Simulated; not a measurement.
Run report: C4H8Si, molecular dynamics (part 1 of 3)

The run: molecular dynamics of C4H8Si, SMILES C=C1C[SiH]1C. Method and program: RKS PBE-D4/6-31G.

It belongs to a series of runs on one base structure; here: dynamics from the start.

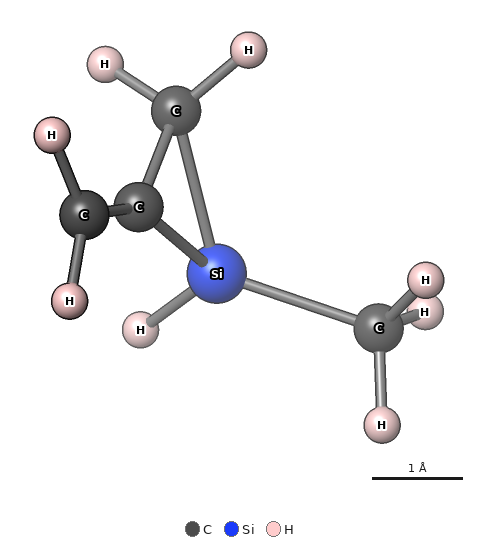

Fig. 1: The starting structure (ball-and-stick view, seen at a tilt). Bond lengths as drawn: C–C 1.34 to 1.52 Å, C–H 1.09 to 1.10 Å, C–Si 1.89 to 1.95 Å and H–Si 1.51 Å.

Input file
```yaml
crystal:
  periodic: [false, false, false]
  atoms:
    - { symbol: C, position_ang: [-1.213435, 1.722773, 1.080841] }
    - { symbol: C, position_ang: [-0.276292, 0.845494, 0.702657] }
    - { symbol: C, position_ang: [0.630407, -0.188182, 1.340055] }
    - { symbol: Si, position_ang: [0.775453, -0.033876, -0.594732] }
    - { symbol: C, position_ang: [0.042455, -1.385124, -1.732208] }
    - { symbol: H, position_ang: [-1.504268, 1.841545, 2.134015] }
    - { symbol: H, position_ang: [-1.73176, 2.362031, 0.358652] }
    - { symbol: H, position_ang: [1.467097, 0.174514, 1.953489] }
    - { symbol: H, position_ang: [0.160183, -1.087349, 1.763061] }
    - { symbol: H, position_ang: [1.993613, 0.684179, -1.126202] }
    - { symbol: H, position_ang: [-0.292275, -0.954209, -2.690431] }
    - { symbol: H, position_ang: [-0.824655, -1.850987, -1.235863] }
    - { symbol: H, position_ang: [0.793776, -2.165609, -1.938435] }
basis:
  gaussian: { orbitals: "6-31G" }
hamiltonian:
  xc: pbe
  dispersion: d4
md:
  timestep: 0.25
  n_steps: 231
  ensemble: nvt_langevin
  temperature: 400.0
  initial_velocities: maxwell_boltzmann
  seed: 863548
  friction: 0.005
  temperature_schedule:
    - { n_steps: 57, end_temperature: 400.0 }
    - { n_steps: 173, end_temperature: 10.0 }
```

Run on 1 thread of Arm Neoverse V2, 24 GiB of memory available, shared host.

Launched with:
```bash
dft run input.yaml --threads 1 --pin off --max-ram 2048MiB --backend cpu --events-out ev --progress --plain --runs-dir out
```

Log
```
Engine: dft, aarch64-unknown-linux-gnu
Functional definition: PBE
  parameter kappa = 0.804
  parameter beta = 0.06672455060314922
  exchange = pbe_x(kappa = kappa, mu = beta*pi^2/3)
  correlation = pbe_c(beta = beta)
964 factors; integrals over basis functions are off by at most 1.9e-4 eV
mean field evaluation 1: about -12129.0602 eV, gradient 7.0e1 eV
mean field evaluation 2: about -12106.2003 eV, gradient 1.1e2 eV
mean field evaluation 4: about -12141.6838 eV, gradient 1.3e1 eV
mean field evaluation 8: about -12142.1358 eV, gradient 1.6e-1 eV
mean field evaluation 16: about -12142.1359 eV, gradient 9.3e-6 eV
mean field -12142.13592664 eV, -446.2152650685 hartree, gradient 9.3e-6 eV, S^2 0.000000; 0 other end points of the search recorded, 0 dependent functions left out
the calculation of the forces begins
reference -12142.13595742 eV, -446.2152662000 hartree; 23, 23 occupied and 42, 42 virtual orbitals, 964 factors
md step     0: t =     0.00 fs  T =   369.2 K (target 400.0 K)  F+E_penalty+E_count = -12142.39969570 eV  E_kin = 0.620448 eV  (26 SCF iters)
these checks for a lower state are left out or cut short: starts, cluster_reference, orbital_swaps, neighbouring_geometries, increment
964 factors; integrals over basis functions are off by at most 1.9e-4 eV
mean field -12142.13148746 eV, -446.2151019318 hartree, gradient 4.4e-5 eV, S^2 0.000000; 0 other end points of the search recorded, 0 dependent functions left out
the calculation of the forces begins
reference -12142.13151826 eV, -446.2151030637 hartree; 23, 23 occupied and 42, 42 virtual orbitals, 964 factors
md step     1: t =     0.25 fs  T =   369.1 K (target 400.0 K)  F+E_penalty+E_count = -12142.39525205 eV  E_kin = 0.620282 eV  (27 SCF iters)
[... from here on the SCF iterations and repeated set-up lines of each step are left out, up to the last step ...]
md step     2: t =     0.50 fs  T =   356.3 K (target 400.0 K)  F+E_penalty+E_count = -12142.38221210 eV  E_kin = 0.598714 eV  (26 SCF iters)
md step     3: t =     0.75 fs  T =   328.6 K (target 400.0 K)  F+E_penalty+E_count = -12142.36169296 eV  E_kin = 0.552121 eV  (26 SCF iters)
md step     4: t =     1.00 fs  T =   309.0 K (target 400.0 K)  F+E_penalty+E_count = -12142.33563690 eV  E_kin = 0.519269 eV  (26 SCF iters)
md step     5: t =     1.25 fs  T =   297.6 K (target 400.0 K)  F+E_penalty+E_count = -12142.30622092 eV  E_kin = 0.500156 eV  (26 SCF iters)
md step     6: t =     1.50 fs  T =   282.0 K (target 400.0 K)  F+E_penalty+E_count = -12142.27526063 eV  E_kin = 0.473895 eV  (26 SCF iters)
md step     7: t =     1.75 fs  T =   275.1 K (target 400.0 K)  F+E_penalty+E_count = -12142.24500861 eV  E_kin = 0.462269 eV  (26 SCF iters)
md step     8: t =     2.00 fs  T =   258.2 K (target 400.0 K)  F+E_penalty+E_count = -12142.21838001 eV  E_kin = 0.433830 eV  (26 SCF iters)
md step     9: t =     2.25 fs  T =   241.5 K (target 400.0 K)  F+E_penalty+E_count = -12142.19681662 eV  E_kin = 0.405757 eV  (22 SCF iters)
md step    10: t =     2.50 fs  T =   238.0 K (target 400.0 K)  F+E_penalty+E_count = -12142.18079759 eV  E_kin = 0.399964 eV  (22 SCF iters)
md step    11: t =     2.75 fs  T =   232.2 K (target 400.0 K)  F+E_penalty+E_count = -12142.17029944 eV  E_kin = 0.390237 eV  (22 SCF iters)
md step    12: t =     3.00 fs  T =   235.7 K (target 400.0 K)  F+E_penalty+E_count = -12142.16573625 eV  E_kin = 0.396090 eV  (22 SCF iters)
md step    13: t =     3.25 fs  T =   236.5 K (target 400.0 K)  F+E_penalty+E_count = -12142.16597123 eV  E_kin = 0.397454 eV  (22 SCF iters)
md step    14: t =     3.50 fs  T =   236.8 K (target 400.0 K)  F+E_penalty+E_count = -12142.16893478 eV  E_kin = 0.397893 eV  (22 SCF iters)
md step    15: t =     3.75 fs  T =   232.0 K (target 400.0 K)  F+E_penalty+E_count = -12142.17364977 eV  E_kin = 0.389807 eV  (26 SCF iters)
md step    16: t =     4.00 fs  T =   234.1 K (target 400.0 K)  F+E_penalty+E_count = -12142.17849767 eV  E_kin = 0.393401 eV  (27 SCF iters)
md step    17: t =     4.25 fs  T =   230.4 K (target 400.0 K)  F+E_penalty+E_count = -12142.18173484 eV  E_kin = 0.387139 eV  (27 SCF iters)
md step    18: t =     4.50 fs  T =   227.4 K (target 400.0 K)  F+E_penalty+E_count = -12142.18188156 eV  E_kin = 0.382116 eV  (26 SCF iters)
md step    19: t =     4.75 fs  T =   216.2 K (target 400.0 K)  F+E_penalty+E_count = -12142.17801355 eV  E_kin = 0.363233 eV  (26 SCF iters)
md step    20: t =     5.00 fs  T =   213.1 K (target 400.0 K)  F+E_penalty+E_count = -12142.16984010 eV  E_kin = 0.358015 eV  (25 SCF iters)
md step    21: t =     5.25 fs  T =   205.9 K (target 400.0 K)  F+E_penalty+E_count = -12142.15736309 eV  E_kin = 0.346008 eV  (26 SCF iters)
md step    22: t =     5.50 fs  T =   188.7 K (target 400.0 K)  F+E_penalty+E_count = -12142.14073138 eV  E_kin = 0.317135 eV  (27 SCF iters)
md step    23: t =     5.75 fs  T =   174.1 K (target 400.0 K)  F+E_penalty+E_count = -12142.12038086 eV  E_kin = 0.292607 eV  (26 SCF iters)
md step    24: t =     6.00 fs  T =   166.3 K (target 400.0 K)  F+E_penalty+E_count = -12142.09705500 eV  E_kin = 0.279529 eV  (26 SCF iters)
md step    25: t =     6.25 fs  T =   154.3 K (target 400.0 K)  F+E_penalty+E_count = -12142.07154612 eV  E_kin = 0.259336 eV  (24 SCF iters)
md step    26: t =     6.50 fs  T =   144.9 K (target 400.0 K)  F+E_penalty+E_count = -12142.04517127 eV  E_kin = 0.243443 eV  (23 SCF iters)
md step    27: t =     6.75 fs  T =   125.8 K (target 400.0 K)  F+E_penalty+E_count = -12142.01958353 eV  E_kin = 0.211438 eV  (24 SCF iters)
md step    28: t =     7.00 fs  T =   114.2 K (target 400.0 K)  F+E_penalty+E_count = -12141.99603863 eV  E_kin = 0.191936 eV  (23 SCF iters)
md step    29: t =     7.25 fs  T =   101.3 K (target 400.0 K)  F+E_penalty+E_count = -12141.97543369 eV  E_kin = 0.170207 eV  (23 SCF iters)
md step    30: t =     7.50 fs  T =    88.5 K (target 400.0 K)  F+E_penalty+E_count = -12141.95889180 eV  E_kin = 0.148782 eV  (22 SCF iters)
md step    31: t =     7.75 fs  T =    84.0 K (target 400.0 K)  F+E_penalty+E_count = -12141.94710925 eV  E_kin = 0.141233 eV  (22 SCF iters)
md step    32: t =     8.00 fs  T =    82.5 K (target 400.0 K)  F+E_penalty+E_count = -12141.94061976 eV  E_kin = 0.138582 eV  (22 SCF iters)
md step    33: t =     8.25 fs  T =    83.5 K (target 400.0 K)  F+E_penalty+E_count = -12141.93965954 eV  E_kin = 0.140360 eV  (22 SCF iters)
md step    34: t =     8.50 fs  T =    91.7 K (target 400.0 K)  F+E_penalty+E_count = -12141.94402819 eV  E_kin = 0.154132 eV  (21 SCF iters)
md step    35: t =     8.75 fs  T =    92.8 K (target 400.0 K)  F+E_penalty+E_count = -12141.95357620 eV  E_kin = 0.155992 eV  (22 SCF iters)
md step    36: t =     9.00 fs  T =   105.3 K (target 400.0 K)  F+E_penalty+E_count = -12141.96841173 eV  E_kin = 0.177015 eV  (22 SCF iters)
md step    37: t =     9.25 fs  T =   122.6 K (target 400.0 K)  F+E_penalty+E_count = -12141.98685394 eV  E_kin = 0.206006 eV  (23 SCF iters)
md step    38: t =     9.50 fs  T =   137.9 K (target 400.0 K)  F+E_penalty+E_count = -12142.00721067 eV  E_kin = 0.231713 eV  (23 SCF iters)
md step    39: t =     9.75 fs  T =   154.4 K (target 400.0 K)  F+E_penalty+E_count = -12142.02873878 eV  E_kin = 0.259499 eV  (23 SCF iters)
md step    40: t =    10.00 fs  T =   170.9 K (target 400.0 K)  F+E_penalty+E_count = -12142.04945618 eV  E_kin = 0.287245 eV  (27 SCF iters)
md step    41: t =    10.25 fs  T =   176.7 K (target 400.0 K)  F+E_penalty+E_count = -12142.06759841 eV  E_kin = 0.296887 eV  (27 SCF iters)
md step    42: t =    10.50 fs  T =   187.6 K (target 400.0 K)  F+E_penalty+E_count = -12142.08224766 eV  E_kin = 0.315231 eV  (27 SCF iters)
md step    43: t =    10.75 fs  T =   194.6 K (target 400.0 K)  F+E_penalty+E_count = -12142.09235584 eV  E_kin = 0.327036 eV  (27 SCF iters)
md step    44: t =    11.00 fs  T =   202.2 K (target 400.0 K)  F+E_penalty+E_count = -12142.09768595 eV  E_kin = 0.339795 eV  (26 SCF iters)
md step    45: t =    11.25 fs  T =   198.2 K (target 400.0 K)  F+E_penalty+E_count = -12142.09832356 eV  E_kin = 0.333111 eV  (26 SCF iters)
md step    46: t =    11.50 fs  T =   197.9 K (target 400.0 K)  F+E_penalty+E_count = -12142.09478084 eV  E_kin = 0.332604 eV  (27 SCF iters)
md step    47: t =    11.75 fs  T =   191.2 K (target 400.0 K)  F+E_penalty+E_count = -12142.08837035 eV  E_kin = 0.321341 eV  (26 SCF iters)
md step    48: t =    12.00 fs  T =   194.3 K (target 400.0 K)  F+E_penalty+E_count = -12142.08109325 eV  E_kin = 0.326555 eV  (26 SCF iters)
md step    49: t =    12.25 fs  T =   182.6 K (target 400.0 K)  F+E_penalty+E_count = -12142.07453575 eV  E_kin = 0.306772 eV  (22 SCF iters)
md step    50: t =    12.50 fs  T =   178.3 K (target 400.0 K)  F+E_penalty+E_count = -12142.07058538 eV  E_kin = 0.299695 eV  (23 SCF iters)
md step    51: t =    12.75 fs  T =   179.4 K (target 400.0 K)  F+E_penalty+E_count = -12142.07036328 eV  E_kin = 0.301524 eV  (22 SCF iters)
md step    52: t =    13.00 fs  T =   178.7 K (target 400.0 K)  F+E_penalty+E_count = -12142.07445644 eV  E_kin = 0.300267 eV  (23 SCF iters)
md step    53: t =    13.25 fs  T =   188.7 K (target 400.0 K)  F+E_penalty+E_count = -12142.08341096 eV  E_kin = 0.317133 eV  (23 SCF iters)
md step    54: t =    13.50 fs  T =   201.3 K (target 400.0 K)  F+E_penalty+E_count = -12142.09634919 eV  E_kin = 0.338209 eV  (22 SCF iters)
md step    55: t =    13.75 fs  T =   215.7 K (target 400.0 K)  F+E_penalty+E_count = -12142.11329610 eV  E_kin = 0.362497 eV  (23 SCF iters)
md step    56: t =    14.00 fs  T =   222.5 K (target 400.0 K)  F+E_penalty+E_count = -12142.13390288 eV  E_kin = 0.373838 eV  (22 SCF iters)
md step    57: t =    14.25 fs  T =   238.9 K (target 400.0 K)  F+E_penalty+E_count = -12142.15676957 eV  E_kin = 0.401360 eV  (22 SCF iters)
md step    58: t =    14.50 fs  T =   250.1 K (target 398.9 K)  F+E_penalty+E_count = -12142.17980472 eV  E_kin = 0.420304 eV  (26 SCF iters)
md step    59: t =    14.75 fs  T =   259.1 K (target 396.6 K)  F+E_penalty+E_count = -12142.20083892 eV  E_kin = 0.435352 eV  (26 SCF iters)
md step    60: t =    15.00 fs  T =   277.2 K (target 394.4 K)  F+E_penalty+E_count = -12142.21900123 eV  E_kin = 0.465856 eV  (26 SCF iters)
md step    61: t =    15.25 fs  T =   277.8 K (target 392.1 K)  F+E_penalty+E_count = -12142.23365835 eV  E_kin = 0.466812 eV  (26 SCF iters)
md step    62: t =    15.50 fs  T =   293.8 K (target 389.9 K)  F+E_penalty+E_count = -12142.24413197 eV  E_kin = 0.493678 eV  (26 SCF iters)
md step    63: t =    15.75 fs  T =   291.5 K (target 387.6 K)  F+E_penalty+E_count = -12142.24978429 eV  E_kin = 0.489800 eV  (26 SCF iters)
md step    64: t =    16.00 fs  T =   288.3 K (target 385.3 K)  F+E_penalty+E_count = -12142.25082124 eV  E_kin = 0.484522 eV  (26 SCF iters)
md step    65: t =    16.25 fs  T =   294.4 K (target 383.1 K)  F+E_penalty+E_count = -12142.24776423 eV  E_kin = 0.494695 eV  (27 SCF iters)
md step    66: t =    16.50 fs  T =   292.7 K (target 380.8 K)  F+E_penalty+E_count = -12142.24030257 eV  E_kin = 0.491827 eV  (26 SCF iters)
md step    67: t =    16.75 fs  T =   279.6 K (target 378.6 K)  F+E_penalty+E_count = -12142.22875179 eV  E_kin = 0.469785 eV  (26 SCF iters)
md step    68: t =    17.00 fs  T =   267.6 K (target 376.3 K)  F+E_penalty+E_count = -12142.21426997 eV  E_kin = 0.449655 eV  (26 SCF iters)
md step    69: t =    17.25 fs  T =   260.0 K (target 374.1 K)  F+E_penalty+E_count = -12142.19782890 eV  E_kin = 0.436907 eV  (26 SCF iters)
md step    70: t =    17.50 fs  T =   245.4 K (target 371.8 K)  F+E_penalty+E_count = -12142.18095478 eV  E_kin = 0.412395 eV  (26 SCF iters)
md step    71: t =    17.75 fs  T =   235.8 K (target 369.6 K)  F+E_penalty+E_count = -12142.16482114 eV  E_kin = 0.396297 eV  (22 SCF iters)
md step    72: t =    18.00 fs  T =   231.4 K (target 367.3 K)  F+E_penalty+E_count = -12142.14974211 eV  E_kin = 0.388776 eV  (23 SCF iters)
md step    73: t =    18.25 fs  T =   218.7 K (target 365.1 K)  F+E_penalty+E_count = -12142.13643860 eV  E_kin = 0.367555 eV  (22 SCF iters)
md step    74: t =    18.50 fs  T =   214.4 K (target 362.8 K)  F+E_penalty+E_count = -12142.12604849 eV  E_kin = 0.360342 eV  (22 SCF iters)
md step    75: t =    18.75 fs  T =   215.9 K (target 360.5 K)  F+E_penalty+E_count = -12142.11917016 eV  E_kin = 0.362810 eV  (22 SCF iters)
md step    76: t =    19.00 fs  T =   214.9 K (target 358.3 K)  F+E_penalty+E_count = -12142.11612295 eV  E_kin = 0.361080 eV  (23 SCF iters)
md step    77: t =    19.25 fs  T =   213.5 K (target 356.0 K)  F+E_penalty+E_count = -12142.11666263 eV  E_kin = 0.358836 eV  (22 SCF iters)
md step    78: t =    19.50 fs  T =   218.5 K (target 353.8 K)  F+E_penalty+E_count = -12142.11982456 eV  E_kin = 0.367233 eV  (22 SCF iters)
md step    79: t =    19.75 fs  T =   225.2 K (target 351.5 K)  F+E_penalty+E_count = -12142.12543039 eV  E_kin = 0.378401 eV  (22 SCF iters)
md step    80: t =    20.00 fs  T =   235.1 K (target 349.3 K)  F+E_penalty+E_count = -12142.13308418 eV  E_kin = 0.395099 eV  (23 SCF iters)
md step    81: t =    20.25 fs  T =   239.3 K (target 347.0 K)  F+E_penalty+E_count = -12142.14233593 eV  E_kin = 0.402117 eV  (26 SCF iters)
md step    82: t =    20.50 fs  T =   244.6 K (target 344.8 K)  F+E_penalty+E_count = -12142.15156052 eV  E_kin = 0.411045 eV  (26 SCF iters)
md step    83: t =    20.75 fs  T =   252.2 K (target 342.5 K)  F+E_penalty+E_count = -12142.15854233 eV  E_kin = 0.423809 eV  (26 SCF iters)
md step    84: t =    21.00 fs  T =   257.7 K (target 340.3 K)  F+E_penalty+E_count = -12142.16262489 eV  E_kin = 0.433042 eV  (26 SCF iters)
md step    85: t =    21.25 fs  T =   259.4 K (target 338.0 K)  F+E_penalty+E_count = -12142.16292824 eV  E_kin = 0.435957 eV  (26 SCF iters)
md step    86: t =    21.50 fs  T =   256.2 K (target 335.8 K)  F+E_penalty+E_count = -12142.15858816 eV  E_kin = 0.430491 eV  (26 SCF iters)
md step    87: t =    21.75 fs  T =   253.7 K (target 333.5 K)  F+E_penalty+E_count = -12142.14920138 eV  E_kin = 0.426377 eV  (26 SCF iters)
md step    88: t =    22.00 fs  T =   246.0 K (target 331.2 K)  F+E_penalty+E_count = -12142.13475815 eV  E_kin = 0.413346 eV  (26 SCF iters)
md step    89: t =    22.25 fs  T =   228.2 K (target 329.0 K)  F+E_penalty+E_count = -12142.11689846 eV  E_kin = 0.383437 eV  (26 SCF iters)
md step    90: t =    22.50 fs  T =   207.0 K (target 326.7 K)  F+E_penalty+E_count = -12142.09707098 eV  E_kin = 0.347905 eV  (27 SCF iters)
md step    91: t =    22.75 fs  T =   195.9 K (target 324.5 K)  F+E_penalty+E_count = -12142.07644762 eV  E_kin = 0.329171 eV  (27 SCF iters)
md step    92: t =    23.00 fs  T =   187.4 K (target 322.2 K)  F+E_penalty+E_count = -12142.05639374 eV  E_kin = 0.314874 eV  (22 SCF iters)
md step    93: t =    23.25 fs  T =   180.4 K (target 320.0 K)  F+E_penalty+E_count = -12142.03818624 eV  E_kin = 0.303136 eV  (22 SCF iters)
md step    94: t =    23.50 fs  T =   178.6 K (target 317.7 K)  F+E_penalty+E_count = -12142.02304413 eV  E_kin = 0.300181 eV  (22 SCF iters)
md step    95: t =    23.75 fs  T =   168.4 K (target 315.5 K)  F+E_penalty+E_count = -12142.01156607 eV  E_kin = 0.283041 eV  (23 SCF iters)
md step    96: t =    24.00 fs  T =   166.3 K (target 313.2 K)  F+E_penalty+E_count = -12142.00466080 eV  E_kin = 0.279466 eV  (22 SCF iters)
md step    97: t =    24.25 fs  T =   162.9 K (target 311.0 K)  F+E_penalty+E_count = -12142.00286173 eV  E_kin = 0.273730 eV  (21 SCF iters)
md step    98: t =    24.50 fs  T =   161.8 K (target 308.7 K)  F+E_penalty+E_count = -12142.00615762 eV  E_kin = 0.271851 eV  (22 SCF iters)
md step    99: t =    24.75 fs  T =   165.6 K (target 306.4 K)  F+E_penalty+E_count = -12142.01430725 eV  E_kin = 0.278319 eV  (23 SCF iters)
```

Timing: the PBE-D4/6-31G dynamics run behind this (13 atoms in its input) needed 11 min of wall time on one thread of Arm Neoverse V2. The machine was shared with other jobs. The program was a development build.
